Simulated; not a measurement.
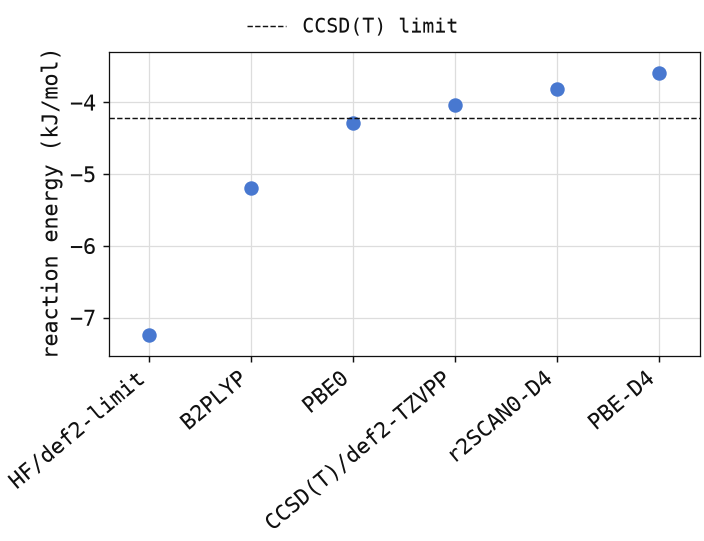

Electronic reaction energy of C₂H₈InNO (C[O][In]([CH3])[NH2]) + SiH₄O₃ (O[SiH](O)O) → CH₆O₃Si (CO[SiH](O)O) + CH₆InNO ([CH3][In]([NH2])[OH]) (SMILES in brackets) at several levels (functionals in def2-TZVPP unless a basis is named), isolated molecules at PBE0-D4 triple-zeta geometries, minima by their frequencies, no zero-point or thermal terms. The line is frozen-core CCSD(T) at the basis limit (MP2 extrapolated from triple and quadruple zeta, plus CCSD(T) less MP2 in a smaller set). B2PLYP holds a correlation term that converges slowly with the basis, so part of the distance to the limit is basis error. No dispersion term is added to B2PLYP and PBE0. The distance of CCSD(T)/def2-TZVPP to the limit includes basis error. Core potentials past Kr.

Which level comes closest to the line (CCSD(T) limit), and which misses most?

Answer. Closest PBE0 (−4.3 kJ/mol), against −4.2 kJ/mol; farthest HF/def2-limit (−7.2 kJ/mol).

What range do the values span, the line included?

Answer. From −7.2 kJ/mol (HF/def2-limit) to −3.6 kJ/mol (PBE-D4).

Caveats: outer-core shells are correlated without core-valence functions, which makes the correlated values less sure; spin-orbit coupling is left out, and with In it can shift these values; one conformer of each flexible molecule.
